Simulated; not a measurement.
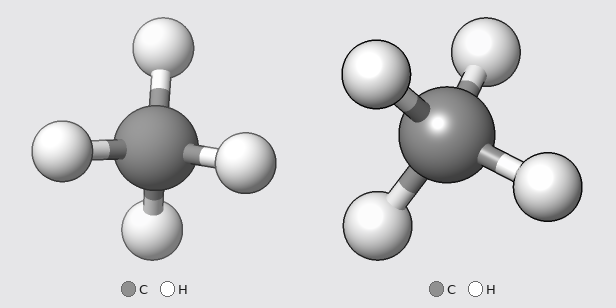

The same structure drawn twice, from different directions.

Computed geometry: PBE0-D4/def2-TZVP optimisation.

Identify the structure.

The molecule is CH₄. This geometry has Td symmetry. Coordination: 1 C tetrahedral.

The parts below concern this one geometry. Atoms keep their numbers from picture to picture.

Vibrations

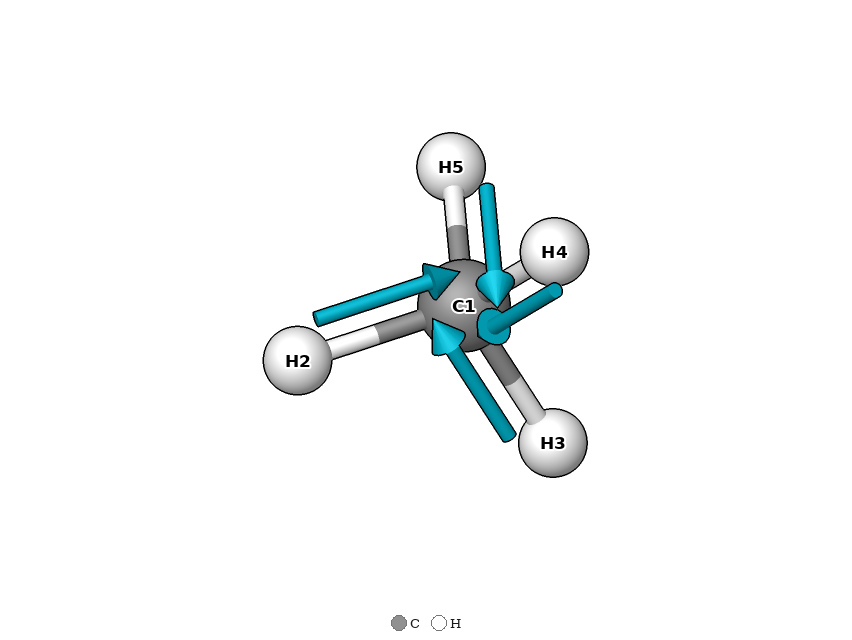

The arrows show one normal mode. Harmonic vibrations computed with RKS PBE0-D4/def2-TZVP at a stationary point of the same level.

What kind of motion is it?

Mostly in-phase stretching of 4 C–H bonds.

At what wavenumber does it lie?

3047 cm⁻¹; it is mode 6 of 9 counted from the lowest.

Electronic properties

Method: RKS PBE0-D4/def2-TZVPP.

Computed properties:

- HOMO energy (Kohn–Sham orbital): −10.98 eV
- LUMO energy (Kohn–Sham orbital): 1.70 eV
- HOMO–LUMO gap: 12.68 eV

Charges

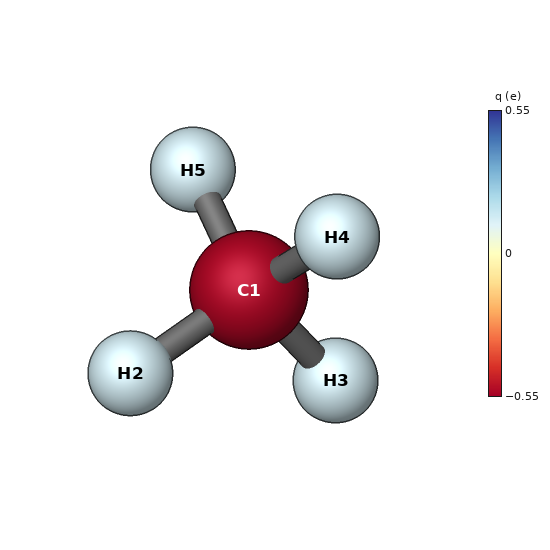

Atoms are coloured by their Mulliken charges. Properties computed with RKS PBE0-D4/def2-TZVP.

List the Mulliken charges.

```
atom  value (e)
  C1      −0.53
  H2       0.13
  H3       0.13
  H4       0.13
  H5       0.13
```

Mulliken values depend strongly on the basis set and can even reverse the polarity of a bond.

Wall-clock times with 5 atoms in the input: PBE0-D4/def2-TZVPP, 0.25 s; PBE0-D4/def2-TZVP relaxation, 0.75 s; PBE0-D4/def2-TZVP vibrational analysis, 1.4 s. They ran on 4 threads of Arm Neoverse V1. Launch command: `dft run in.yaml --threads 4 --pin off --events-out ev --progress --plain --max-ram 9574MiB`. This isn't a like-for-like benchmark. The hosts were shared, so the times are rough. The program was a development build.
